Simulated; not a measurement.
Single-point calculation, with input and output: Lu

System: Lu (1 atom in the cell).
Method: DFT, PBE, plane waves, PAW, spin-orbit coupling.

The structure was built on a prototype by a generator; it need not be a known phase. Figures and captions count atoms from 1; the log counts them from 0 in places.

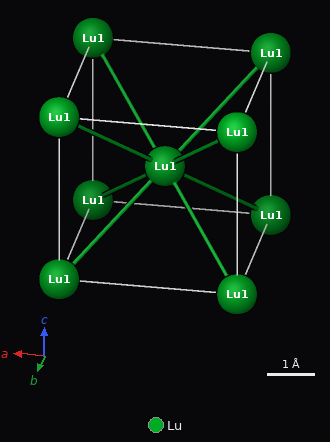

The structure (ball-and-stick view of the cell 2 times as large as that of the calculation, set on its symmetry axes, seen at an oblique angle; atoms are numbered from 1 in the order of the input). An atom can appear more than once, as a periodic image.

**The input**
```yaml
crystal:
  lattice:
    - [-1.9462515853, 1.9462515853, 1.9462515853]
    - [1.9462515853, -1.9462515853, 1.9462515853]
    - [1.9462515853, 1.9462515853, -1.9462515853]
  atoms:
    - { symbol: Lu, position: [0.0, 0.0, 0.0] }
basis:
  ecutwfc: "800 eV"
  ecutrho_ratio: 4
kpoints:
  mp_grid: { grid: [10, 10, 10] }
hamiltonian:
  xc: pbe
scf:
  occupations: { method: gaussian, width: 0.05 }
output:
  forces: true
  stress: true
magnetization:
  noncollinear: true
  spin_orbit: true
```

Launch command:
```bash
dft run input.yaml --threads 4 --pin off --max-ram 9216MiB --backend cpu --events-out ev --progress --plain --runs-dir out
```

**What the program printed**
```
Engine: dft, aarch64-unknown-linux-gnu
Pseudopotentials: kind: paw_fr
Pseudopotential: Lu, paw_fr, valence charge 25, recommended cutoff 420 eV (normal), Lu.paw#standard-fr
Functional definition: PBE
  parameter kappa = 0.804
  parameter beta = 0.06672455060314922
  exchange = pbe_x(kappa = kappa, mu = beta*pi^2/3)
  correlation = pbe_c(beta = beta)
non-collinear run that drives no moment, with spin-orbit: no starting moment large enough to seed its density (crystal.atoms[].spin), no starting occupations that ask for one, no magnetisation constraint and no magnetic field, so the semilocal B_xc is pinned to zero
Crystal: 1 atoms, lattice volume = 29.489 Å³
Basis set: ecut = 800 eV, 1505 PW (Γ), exchange–correlation on 64×64×64 points (8 copies of the dense FFT grid, shifted against one another)
Bands: 34, of which v1, the nominal top of the filled ones, is band 25 counted from 1 (24 counted from 0)
Symmetry: 48 space group operations + 48 with time reversal
Magnetic group: BNS 229.141 (UNI 1643), of the structure as read, at distance tolerance 3.1e-5 Å
k-points: 47 of 1000
Projection manifold: j_resolved (fully-relativistic pseudo-atomic orbitals)
Non-local potential: Lu, projectors of the file, l = 0: 3, l = 1: 4, l = 2: 4, l = 3: 6
PAW form: soft (Blöchl's): semilocal exchange-correlation on the pseudo side does not see the compensation charge
PAW one-centre angular grid: Lu, 590 points (default); XC on 64 Gauss nodes
Initial density: superposition of atomic densities (chi_scale 0.1, normalization cell)
Initial wavefunctions: pseudopotential atomic-orbital guess
Functional: x = pbe(κ = 0.804, μ = 0.2195149727645171), c = pbe(β = 0.06672455060314922)
SCF iter   1: F=—  HF=-14749.484024 eV  |F-HF|=—  |Δ(HF+E_count)|=         —  Δρ=2.07e-2  dr2=1.81e-1  dr2_m=0.00e0 (ungated)  ethr=3.10e-3  |M|=0.00e0 ∫|m|=0.00e0 μB  |m|>n=0.0e0 m-floor=0.0e0 τ_xc=0.0e0  β_m=0.30  ⟨swp⟩=7.3  Hψ=4140  notcnv=0  defer=6
preconditioner: auto → none  [insulator: Δε(μ)=0.064 eV  Ē_g=13.456 eV  σ=0.050 eV  W_gap=0.52  n_scr=12 (ndim 8)  ℏωp=32.8 eV  f_vac=0.000  D(μ)=1.67/eV (n_scr^D=12)  ε∞_Penn≈6.9]
SCF iter   2: F=—  HF=-14749.448103 eV  |F-HF|=—  |Δ(HF+E_count)|=   3.59e-2  Δρ=1.23e-2  dr2=5.35e-2  dr2_m=0.00e0 (ungated)  ethr=7.24e-4  |M|=0.00e0 ∫|m|=0.00e0 μB  |m|>n=0.0e0 m-floor=0.0e0 τ_xc=0.0e0  β_m=0.43  ⟨swp⟩=3.9  Hψ=1742  notcnv=0  defer=166
SCF iter   3: F=—  HF=-14749.440267 eV  |F-HF|=—  |Δ(HF+E_count)|=   7.84e-3  Δρ=4.84e-3  dr2=7.99e-3  dr2_m=0.00e0 (ungated)  ethr=2.14e-4  |M|=0.00e0 ∫|m|=0.00e0 μB  |m|>n=0.0e0 m-floor=0.0e0 τ_xc=0.0e0  β_m=0.41  ⟨swp⟩=2.4  Hψ=1266  notcnv=0  defer=166
SCF iter   4: F=—  HF=-14749.438587 eV  |F-HF|=—  |Δ(HF+E_count)|=   1.68e-3  Δρ=2.10e-3  dr2=8.59e-4  dr2_m=0.00e0 (ungated)  ethr=3.20e-5  |M|=0.00e0 ∫|m|=0.00e0 μB  |m|>n=0.0e0 m-floor=0.0e0 τ_xc=0.0e0  β_m=0.68  ⟨swp⟩=2.2  Hψ=1436  notcnv=0  defer=166
SCF iter   5: F=—  HF=-14749.438720 eV  |F-HF|=—  |Δ(HF+E_count)|=   1.33e-4  Δρ=2.26e-4  dr2=1.85e-5  dr2_m=0.00e0 (ungated)  ethr=3.44e-6  |M|=0.00e0 ∫|m|=0.00e0 μB  |m|>n=0.0e0 m-floor=0.0e0 τ_xc=0.0e0  β_m=0.60  ⟨swp⟩=2.0  Hψ=1074  notcnv=0  defer=166
SCF iter   6: F=—  HF=-14749.438781 eV  |F-HF|=—  |Δ(HF+E_count)|=   6.07e-5  Δρ=9.88e-5  dr2=5.97e-7  dr2_m=0.00e0 (ungated)  ethr=7.38e-8  |M|=0.00e0 ∫|m|=0.00e0 μB  |m|>n=0.0e0 m-floor=0.0e0 τ_xc=0.0e0  β_m=0.80  ⟨swp⟩=2.0  Hψ=1280  notcnv=0  defer=166
SCF iter   7: F=—  HF=-14749.438781 eV  |F-HF|=—  |Δ(HF+E_count)|=   1.11e-7  Δρ=4.37e-5  dr2=9.70e-8  dr2_m=0.00e0 (ungated)  ethr=4.00e-10  |M|=0.00e0 ∫|m|=0.00e0 μB  |m|>n=0.0e0 m-floor=0.0e0 τ_xc=0.0e0  β_m=0.67  ⟨swp⟩=5.8  Hψ=3518  notcnv=0
SCF iter   8: F=-14749.438781 eV  HF=-14749.438781 eV  |F-HF|=2.93e-8  |Δ(HF+E_count)|=   5.82e-8  Δρ=1.55e-5  dr2=1.22e-8  dr2_m=0.00e0 (ungated)  ethr=3.88e-10  |M|=0.00e0 ∫|m|=0.00e0 μB  |m|>n=0.0e0 m-floor=0.0e0 τ_xc=0.0e0  ⟨swp⟩=5.0  Hψ=3012  notcnv=0
SCF 1 converged in 8 iterations: F = -14749.438781 eV  dr2 = 1.22e-8
  greatest PAW one-centre occupation: 0.998 electrons in one spin orbital (limit 2), on the Lu atom at site 0 (counted from 0), in its partial waves of l = 0
SCF converged after 8 iterations
Magnetization: |M| = 0.0000 μB,  M = (+0.0000, +0.0000, +0.0000) μB
Absolute magnetization: 0.0000 μB (∫|m|)
  site 0: m = (+0.0000, +0.0000, +0.0000) μB, |m| = 0.0000 μB  (R = 1.39 Å)
Free energy (F): -14749.438781 eV
Harris-Foulkes:  -14749.438781 eV  (|F-HF|=2.93e-8)
Internal energy: -14749.436495 eV  (E = F + TS)
E sigma→0 (E₀):  -14749.437638 eV
Entropy (-TS):   -0.002286 eV (-2.286 meV/atom)
Fermi energy:    13.645347 eV
--- Per-component energies (eV) ---
  E_band       = -11.471551
  E_kinetic    = 417.824417
  E_local      = -6754.567049  (includes V_loc(G=0)·N_el)
  E_nonlocal   = 575.887233
  E_hartree    = 2827.529858
  E_xc         = -217.409365
  E_vxc        = -257.324421  (∫ρ·V_xc dr)
  E_paw        = -7391.602301  (= ΣΔE_a)
  E_vpaw       = 351.652212  (= ΣTr[D̂ρ^β])
  E_aug_tail   = 0.000005  (compensation charges beyond the density's cutoff)
  E_ewald      = -4207.099294
  E_smearing   = -0.002286  (= −TS)
  E_closure    = -0.000000  (closes the sum)
  Σ components = -14749.438781   (vs F -14749.438781, Δ=0.00e0)
--- Forces (eV/Å), atoms counted from 1 ---
  atom   1  Lu     0.00000000     0.00000000     0.00000000
  max |Σ_I F_I| component: 6.57e-29 eV/Å
--- Stress (GPa, compression-positive) ---
       -0.338611      -0.000000      -0.000000
       -0.000000      -0.338611      -0.000000
       -0.000000       0.000000      -0.338611
  P = ⅓ Tr σ = -0.3386 GPa (-3.386 kbar)
```

**Key numbers**

| quantity | value |
| --- | --- |
| outcome | converged |
| space group (tolerance 0.01 Å) | Im-3m (229) |
| electrons treated | 25 |
| free energy | −14749.4388 eV |
| Fermi energy | 13.645 eV |
| net moment of the cell | 0.00 μB |
| integrated absolute moment | 0.00 μB |
| pressure | −0.34 GPa |
| largest force (length of the vector) | under 0.001 eV/Å |
| hardware | 4 threads of Arm Neoverse V2, 24 GiB of memory available, shared host |
| wall time | 3.8 s (CPU time 14 s) |
| peak memory | 0.62 GiB |

**Remarks**

Settings chosen away from the usual ones: basis.ecutwfc = "800 eV".
